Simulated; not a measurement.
# O on Mg(0001): the work function

The potential energy of an electron, averaged over planes parallel to the surface, for a clean slab of Mg(0001) and one with O on its upper face (PBE). Zero is each slab's Fermi level.

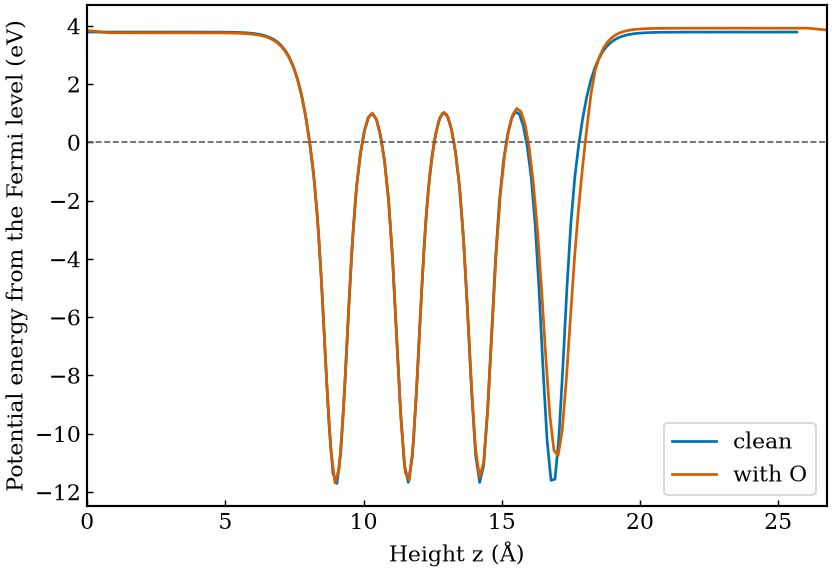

There is one O atom to 35.7 Å² of surface. O raises the work function of the covered face from 3.79 to 3.92 eV; the bare lower face of the same slab stays at 3.76 eV. A rise means that the layer carries a dipole with its negative end outwards, of 0.03 e Å for each adsorbate. The slopes at the cell's edges are the counter-step of the dipole correction.

Unless a measurement is named, the values are calculated.

Measured cost of the runs behind these results (PBE, cutoff 420 eV), all on 2 threads of Arm Neoverse N1, shared host:

| run | formula | atoms | k-mesh | wall time |
| --- | --- | --- | --- | --- |
| relaxation of atoms | Mg | 4 | 12×12×1 | 12 s |
| relaxation of atoms and DOS | Mg16O | 17 | 6×6×1 | 3.5 min |
